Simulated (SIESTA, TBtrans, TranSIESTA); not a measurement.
# Green-function transport: two Fe(110) faces with their outer planes 5.0 Å apart, part 2 of 6

How much does the conductance of two Fe(110) faces with their outer planes 5.0 Å apart change when one lead's moments are turned? The current runs along the third cell vector; the first and last atoms are layers of the leads.

SIESTA 5.4.2, TranSIESTA 5.4.2 and TBtrans 5.4.2; LDA, numerical atomic orbitals (SZP), PseudoDojo norm-conserving files converted to PSML; Green functions with half-infinite leads (the session's first sound run).

So far. Step 2 (One principal layer of the lead): SIESTA lists orbital radii in bohr. The longest on the lead's atoms, 6.52 bohr, is 3.45 Å, so two such orbitals overlap up to 6.90 Å; the nearest atoms of layers two apart are 10.11 Å apart. The projectors of the pseudopotentials let the Hamiltonian reach a little farther than the overlap.

**3. Self-consistent junction, 0 V, case parallel**

This step: LDA, numerical atomic orbitals (SZP), PseudoDojo norm-conserving files converted to PSML; open system by non-equilibrium Green functions (TranSIESTA 5.4.2).

The scattering region is made self-consistent with the leads attached; the density comes from a contour in the complex plane, and the charge is free to flow in or out.

DEV.fdf reads:

```
SystemLabel DEV
NumberOfAtoms 12
NumberOfSpecies 1
%block ChemicalSpeciesLabel
  1 26 Fe
%endblock ChemicalSpeciesLabel
LatticeConstant 1.0 Ang
%block LatticeVectors
  2.830000 0.000000 0.000000
  1.415000 2.001112 0.000000
  0.000000 0.000000 27.012234
%endblock LatticeVectors
AtomicCoordinatesFormat Ang
%block AtomicCoordinatesAndAtomicSpecies
  0.000000 0.000000 1.000556 1
  1.415000 0.000000 3.001668 1
  0.000000 0.000000 5.002780 1
  1.415000 0.000000 7.003893 1
  0.000000 0.000000 9.005005 1
  1.415000 0.000000 11.006117 1
  0.000000 0.000000 16.006117 1
  1.415000 0.000000 18.007229 1
  0.000000 0.000000 20.008341 1
  1.415000 0.000000 22.009454 1
  0.000000 0.000000 24.010566 1
  1.415000 0.000000 26.011678 1
%endblock AtomicCoordinatesAndAtomicSpecies
%block DM.InitSpin
  1 2.50
  2 2.50
  3 2.50
  4 2.50
  5 2.50
  6 2.50
  7 2.50
  8 2.50
  9 2.50
  10 2.50
  11 2.50
  12 2.50
%endblock DM.InitSpin
XC.Functional LDA
XC.Authors PW92
PAO.BasisSize SZP
PAO.EnergyShift 0.01 Ry
PAO.SplitNorm 0.15
Mesh.Cutoff 300 Ry
ElectronicTemperature 300 K
Spin polarized
MaxSCFIterations 200
SCF.MustConverge true
SCF.DM.Tolerance 0.002
SCF.H.Tolerance 0.03 eV
TS.SCF.DM.Tolerance 0.0001
TS.SCF.H.Tolerance 2.205e-04 Ry
SCF.Mixer.Method Pulay
SCF.Mixer.Weight 0.05
SCF.Mixer.History 10
WriteMullikenPop 1
%block kgrid.MonkhorstPack
  10 0 0 0.0
  0 10 0 0.0
  0 0 2 0.0
%endblock kgrid.MonkhorstPack
%block TS.Elecs
  Left
  Right
%endblock TS.Elecs
%block TS.Elec.Left
  HS ELEC.TSHS
  DM-init bulk
  chemical-potential Left
  semi-inf-direction -A3
  electrode-position 1
  bulk true
  Eta 0.0001 eV
  Out-of-core true
  tbt.Out-of-core false
%endblock TS.Elec.Left
%block TS.Elec.Right
  HS ELEC.TSHS
  DM-init bulk
  chemical-potential Right
  semi-inf-direction +A3
  electrode-position end -1
  bulk true
  Eta 0.0001 eV
  Out-of-core true
  tbt.Out-of-core false
%endblock TS.Elec.Right
%block TS.ChemPots
  Left
  Right
%endblock TS.ChemPots
%block TS.ChemPot.Left
  mu V/2
  contour.eq
    begin
      C-Left
      T-Left
    end
%endblock TS.ChemPot.Left
%block TS.Contour.C-Left
  part circle
  from -110.0 eV + V/2 to -10 kT + V/2
  points 40
  method g-legendre
%endblock TS.Contour.C-Left
%block TS.Contour.T-Left
  part tail
  from prev to inf
  points 10
  method g-fermi
%endblock TS.Contour.T-Left
%block TS.ChemPot.Right
  mu -V/2
  contour.eq
    begin
      C-Right
      T-Right
    end
%endblock TS.ChemPot.Right
%block TS.Contour.C-Right
  part circle
  from -110.0 eV - V/2 to -10 kT - V/2
  points 40
  method g-legendre
%endblock TS.Contour.C-Right
%block TS.Contour.T-Right
  part tail
  from prev to inf
  points 10
  method g-fermi
%endblock TS.Contour.T-Right
TS.Elecs.Neglect.Principal true
TS.Contours.Eq.Pole 2.5 eV
%block TS.Contours.nEq
  neq
%endblock TS.Contours.nEq
%block TS.Contour.nEq.neq
  part line
  from -|V|/2 - 5 kT to |V|/2 + 5 kT
  delta 0.02 eV
  method mid-rule
%endblock TS.Contour.nEq.neq
Diag.ParallelOverK true
SaveElectrostaticPotential true
DM.UseSaveDM true
SolutionMethod transiesta
TS.Voltage 0 eV
TS.SCF.dQ.Converge false
TS.Contours.nEq.Eta 0.005 eV
```

The run is started by

```sh
> OMP_NUM_THREADS=1 mpirun -n 4 siesta DEV.fdf > parallel.scf0.out
```

The program printed:

```text
[set-up: chosen lines alone; mixer, timer, moment and ruler lines and repeats of a warning are left out throughout]
                           *  WELCOME TO SIESTA  *
reinit: Reading from file DEV.fdf
reinit: System Label: DEV
Semicore shell(s) with  8 electrons included in the valence for Fe
# WARNING: This information might be incomplete!
siesta: System type = bulk
initatomlists: Number of atoms, orbitals, and projectors:     12   156   216
redata: Spin configuration                          = collinear
redata: Mesh Cutoff                                 =   300.0000 Ry
redata: Max. number of SCF Iter                     =      200
Total number of electrons:   192.000000
siesta: k-grid: Number of k-points = 116
Electrode: Left has very few k-points in the semi-infinite direction, at least 20 is recommended.
ts: Voltage                                         =    0.0000 Volts
ts: Electronic temperature                          =  300.000000 K
ts: Solution method                                 =    BTD
ts:           >> Electrodes <<
ts: >> Left
ts:   Semi-infinite direction for electrode         = negative wrt. E3
ts:   Chemical shift                                =    0.000000 eV
ts:   Electronic temperature                        =  300.000000 K
ts:   Bulk H, S in electrode region                 =    T
ts: >> Right
ts:   Semi-infinite direction for electrode         = positive wrt. E3
ts:   Chemical shift                                =    0.000000 eV
ts:   Electronic temperature                        =  300.000000 K
ts:   Bulk H, S in electrode region                 =    T
ts:            >> Residual contour <<
ts:    Number of poles                              =   16
ts:          >> Equilibrium contour <<
 Left principal cell is perfect!
 Right principal cell is perfect!
Attempting to read DM, EDM from TSDE file... Failed...
Attempting to read DM from file... Failed...
transiesta: Initialization run using siesta
InitMesh: MESH = 30 x 24 x 288 = 207360
InitMesh: Mesh cutoff (required, used) =   300.000   314.171 Ry
[...]
iscf     Eharris(eV)        E_KS(eV)     FreeEng(eV)     dDmax    Ef(eV) dHmax(eV)
   scf:    1   -40794.484540   -40859.577569   -40859.597613  0.892357 -2.425247 27.730599
   scf:    2   -39172.191489   -40327.198821   -40327.232055  0.188457 -1.888097409.693441
   scf:    3   -41023.991364   -40841.018534   -40841.048855  0.157192 -2.565768 93.612450
   scf:    4   -40878.784252   -40865.125163   -40865.154649  0.042404 -2.937253 40.109471
   scf:    5   -40851.460391   -40860.638509   -40860.669336  0.053004 -3.825828 62.817509
   scf:    6   -40874.599037   -40874.215969   -40874.245084  0.076015 -4.654898  6.028751
   scf:    7   -40871.449527   -40873.541315   -40873.569097  0.019313 -4.835500 15.393742
   scf:    8   -40819.174771   -40858.953310   -40858.975817  0.059330 -4.992129 55.848107
   scf:    9   -40875.993108   -40868.691140   -40868.717185  0.019665 -5.015589 38.612908
   scf:   10   -40874.165281   -40874.915252   -40874.946879  0.031229 -5.008118  3.902376
   scf:   11   -40874.712384   -40874.831638   -40874.863235  0.002285 -5.007985  6.672391
   scf:   12   -40873.903110   -40874.742300   -40874.772735  0.011188 -5.021808  8.540227
   scf:   13   -40874.947526   -40874.879243   -40874.910089  0.005402 -5.020067  5.634976
   scf:   14   -40874.476324   -40874.700775   -40874.731297  0.002304 -5.019622  9.161914
   scf:   15   -40873.990589   -40874.807883   -40874.838421  0.011570 -4.985029  7.381123
   scf:   16   -40874.807501   -40874.977437   -40875.006385  0.006705 -4.980767  2.607005
   scf:   17   -40874.994868   -40875.001033   -40875.030004  0.002298 -4.973085  0.415467
   scf:   18   -40874.993147   -40874.998090   -40875.026885  0.001315 -4.970166  1.104898
   scf:   19   -40875.004946   -40875.002284   -40875.030802  0.001674 -4.971176  0.446596
   scf:   20   -40875.003326   -40875.002943   -40875.031408  0.000561 -4.971971  0.166020
   scf:   21   -40875.002748   -40875.003034   -40875.031426  0.000571 -4.973698  0.206310
   scf:   22   -40875.003218   -40875.003128   -40875.031504  0.000369 -4.974855  0.183063
   scf:   23   -40875.003256   -40875.003213   -40875.031599  0.000087 -4.974936  0.072623
   scf:   24   -40875.003302   -40875.003262   -40875.031645  0.000373 -4.975153  0.026158
SCF Convergence by DM+H criterion
max |DM_out - DM_in|         :     0.0003729694
max |H_out - H_in|      (eV) :     0.0261582952
SCF cycle converged after 24 iterations
[...]
*  WELCOME TO TRANSIESTA  *
[...]
transiesta: Initializing bulk DM in electrodes.
[...]
transiesta: Charge distribution, target =    192.00000
Total charge                  [Q]  :    109.16454     82.71909    191.88363
Device                        [D]  :     36.61559     27.17208
Left                          [E1] :    36.12247     27.63613
Left                 / device [C1] :     0.09117      0.07751
Right                         [E2] :    36.12247     27.63613
Right                / device [C2] :     0.09117      0.07751
Other                         [O]  :      0.12168      0.11973
Excess charge                [dQ]  : -1.16372E-01
[... further lines left out ...]
ts-q:    63.764    63.759     0.220    63.759     0.221 -0.362E-01  0.265E+02
ts-scf:   11   -51848.064112   -51848.546090   -51848.546090  0.003249 -4.975153  2.353288
ts-q:    63.814    63.759     0.224    63.759     0.223  0.194E-01  0.265E+02
ts-scf:   12   -51849.207252   -51848.893454   -51848.893454  0.002458 -4.975153  1.146462
ts-q:    63.798    63.759     0.222    63.759     0.222 -0.105E-03  0.265E+02
ts-scf:   13   -51848.640327   -51848.775406   -51848.775406  0.000873 -4.975153  0.010901
ts-q:    63.798    63.759     0.222    63.759     0.222 -0.276E-03  0.265E+02
ts-scf:   14   -51848.769888   -51848.772704   -51848.772704  0.000101 -4.975153  0.019883
ts-q:    63.798    63.759     0.222    63.759     0.222 -0.210E-03  0.265E+02
ts-scf:   15   -51848.762510   -51848.767588   -51848.767588  0.000183 -4.975153  0.011726
ts-q:    63.798    63.759     0.222    63.759     0.222 -0.198E-03  0.265E+02
ts-scf:   16   -51848.745599   -51848.756589   -51848.756589  0.000488 -4.975153  0.004041
ts-q:    63.798    63.759     0.222    63.759     0.222 -0.219E-03  0.265E+02
ts-scf:   17   -51848.756512   -51848.756557   -51848.756557  0.000023 -4.975153  0.006098
ts-q:    63.798    63.759     0.222    63.759     0.222 -0.220E-03  0.265E+02
ts-scf:   18   -51848.757211   -51848.756884   -51848.756884  0.000042 -4.975153  0.006124
ts-q:    63.798    63.759     0.222    63.759     0.222 -0.209E-03  0.265E+02
ts-scf:   19   -51848.759636   -51848.758256   -51848.758256  0.000376 -4.975153  0.003749
ts-q:    63.798    63.759     0.222    63.759     0.222 -0.203E-03  0.265E+02
ts-scf:   20   -51848.758282   -51848.758267   -51848.758267  0.000068 -4.975153  0.003395
ts-q:    63.798    63.759     0.222    63.759     0.222 -0.174E-03  0.265E+02
ts-scf:   21   -51848.759097   -51848.758672   -51848.758672  0.000318 -4.975153  0.001119
ts-q:    63.798    63.759     0.222    63.759     0.222 -0.162E-03  0.265E+02
ts-scf:   22   -51848.759205   -51848.758934   -51848.758934  0.000012 -4.975153  0.000398
SCF Convergence by DM+H criterion
max |DM_out - DM_in|         :     0.0000117201
max |H_out - H_in|      (eV) :     0.0003982882
     Q(TS) - Q(dev)          :    -0.0001624424
SCF cycle converged after 22 iterations
[...]
siesta: E_KS(eV) =           -40875.4684
[...]
Max    0.335222    constrained
[...]
Max    0.335222    constrained
[...]
transiesta: Charge distribution, target =    192.00000
Total charge                  [Q]  :    109.24360     82.75623    191.99984
Device                        [D]  :     36.64281     27.15530
Left                          [E1] :    36.12247     27.63613
Left                 / device [C1] :     0.11709      0.10448
Right                         [E2] :    36.12247     27.63613
Right                / device [C2] :     0.11709      0.10448
Other                         [O]  :      0.12168      0.11973
Excess charge                [dQ]  : -1.62442E-04
[...]
siesta: Final energy (eV):
siesta:  Band Struct. =   -7006.546796
siesta:       Kinetic =   18921.572922
siesta:       Hartree =   26737.941073
siesta:         Edftu =       0.000000
siesta:       Eso     =       0.000000
siesta:    Ext. field =       0.000000
siesta:         Exch. =   -5309.082249
siesta:         Corr. =    -443.061775
siesta:     Bulk bias =       0.000000
siesta:   Exch.-corr. =   -5752.144024
siesta:  Ion-electron =  -73593.552024
siesta:       Ion-ion =   -7189.286333
siesta:       Ekinion =       0.000000
siesta: D3 dispersion =       0.000000
siesta:         Total =  -40875.468387
ts:         E-dN  =       0.000000
ts:     Band Stru =   -2318.291704
ts:       Kinetic =    6321.535012
ts:      Ion-elec =  -71966.804662
ts:         Total =  -51848.758934
siesta:         Fermi =      -4.975153
siesta: Atomic forces (eV/Ang):
siesta:      1   -0.000000    0.000000   -0.000066
siesta:      2    0.000000    0.000000    0.002444
siesta:      3    0.000000   -0.000000   -0.139387
siesta:      4   -0.000000    0.000000    0.192586
siesta:      5   -0.000000   -0.000000    0.001564
siesta:      6   -0.000000   -0.000000   -0.335216
siesta:      7   -0.000000   -0.000000    0.335222
siesta:      8   -0.000000   -0.000000   -0.001534
siesta:      9    0.000000    0.000000   -0.192706
siesta:     10    0.000000    0.000000    0.139477
siesta:     11    0.000000   -0.000000   -0.002434
siesta:     12    0.000000    0.000000    0.000051
siesta: ----------------------------------------
siesta:    Tot   -0.000000   -0.000000   -0.000000
[...]
WARNING: BASIS_ENTHALPY and BASIS_HARRIS_ENTHALPY files are deprecated. They will be removed in future releases.
[...]
Mulliken Atomic Populations:
Atom #   charge [q] valence [e]      Sz [e]  Species
     1    -0.000000   16.000000    2.122072  Fe
     2    -0.000004   16.000004    2.122071  Fe
     3    -0.000833   16.000833    2.122136  Fe
     4     0.010755   15.989245    2.127342  Fe
     5    -0.161055   16.161055    2.120288  Fe
     6     0.151218   15.848782    2.629777  Fe
     7     0.151219   15.848781    2.629777  Fe
     8    -0.161057   16.161057    2.120288  Fe
     9     0.010754   15.989246    2.127341  Fe
    10    -0.000832   16.000832    2.122136  Fe
    11    -0.000003   16.000003    2.122072  Fe
    12     0.000000   16.000000    2.122073  Fe
-------------------------------------------
 Total     0.000162               26.487372
[...]
Job completed
Job completed
```

Run time: 4.7 min. Hardware: 4 MPI ranks of Intel Xeon Platinum 8259CL at 2.50GHz (Skylake/Cascade Lake), shared host; peak memory 0.84 GiB.

Numbers from this step:

| Quantity | Value |
| --- | --- |
| orbitals | 156 |
| excess charge of the open region | -1.62e-4 e |

Mulliken moment by atom:

| atom | Mulliken moment (μB) |
| --- | --- |
| Fe1 | 2.12 |
| Fe2 | 2.12 |
| Fe3 | 2.12 |
| Fe4 | 2.13 |
| Fe5 | 2.12 |
| Fe6 | 2.63 |
| Fe7 | 2.63 |
| Fe8 | 2.12 |
| Fe9 | 2.13 |
| Fe10 | 2.12 |
| Fe11 | 2.12 |
| Fe12 | 2.12 |

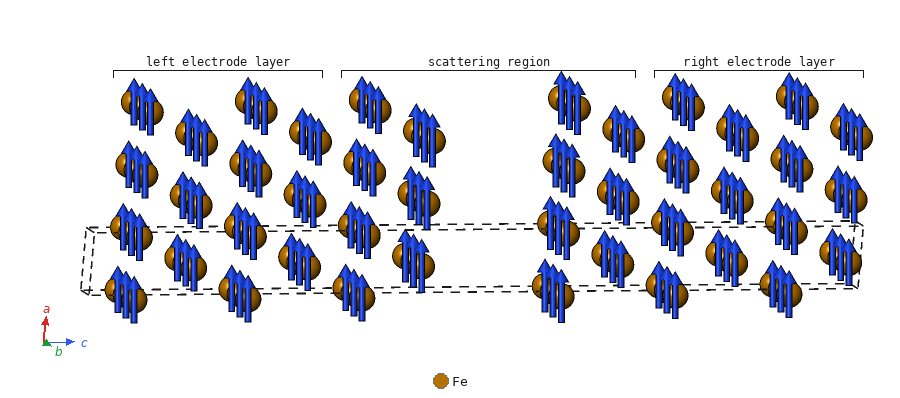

Mulliken moment as arrows, the longest 2.63 μB. Up and down stand for the sign. Arrows give size and sign along the axis of quantisation, drawn up and down the page. 3×2×1 cells are drawn. Some periodic images of atoms are drawn too.

The potential energy less E_F, planar mean oscillates, so the rows of the table below give means over windows of 2.06 Å about each position, cut where the curve ends. Its maxima inside the range that stand out by 2 % of the span (Å: eV): 2.0: -1.64, 4.0: -1.64, 6.0: -1.62, 8.0: -1.75, 10.0: -1.97, 13.5: 4.63, 17.0: -1.97, 19.0: -1.75, 21.0: -1.62, 23.0: -1.64, 25.0: -1.64. Its minima: 1.0: -32.5, 3.0: -32.6, 5.0: -32.5, 7.0: -32.5, 9.0: -32.7, 11.0: -32.5, 16.0: -32.5, 18.0: -32.7, 20.0: -32.5, 22.0: -32.5, 24.0: -32.6, 26.0: -32.5.

Electrostatic, planar mean. Table of potential energy less E_F, planar mean by z; means over each step:

| z (Å) | potential energy less E_F, planar mean (eV) |
| --- | --- |
| 1.03 | -13.2 |
| 3.09 | -13.2 |
| 5.15 | -13.2 |
| 7.21 | -13.3 |
| 9.27 | -13.4 |
| 11.33 | -12.3 |
| 13.39 | 4.33 |
| 15.45 | -11.0 |
| 17.51 | -13.6 |
| 19.57 | -13.5 |
| 21.63 | -13.3 |
| 23.69 | -13.3 |
| 25.75 | -13.3 |

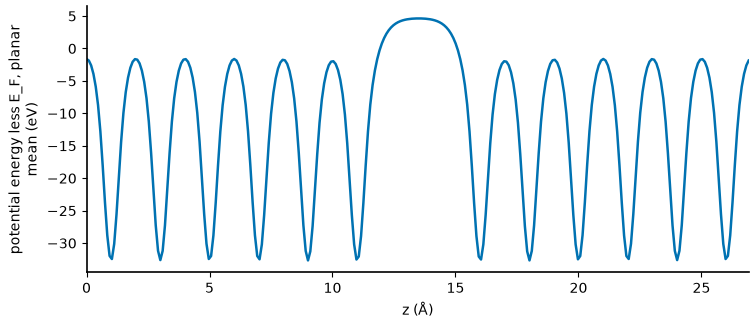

Potential energy less E_F, planar mean against z.

The open region is not held to a fixed charge; it ends 1.6e-4 electron under neutrality, which is small.

(Continued in part 3 of 6.)

[Logs are printed without paths, hosts, clocks, repeated set-up lines and the standing remarks that a program may print on its own settings, such as how far it seeks lower states.]

[Hosts, paths, dates, database ids (printed as entryN), source tags and the programs' standing remarks are cut or masked in the printed files.]

[The hand estimate by Mott's formula is printed only where it lies within 25 % of the full integral.]
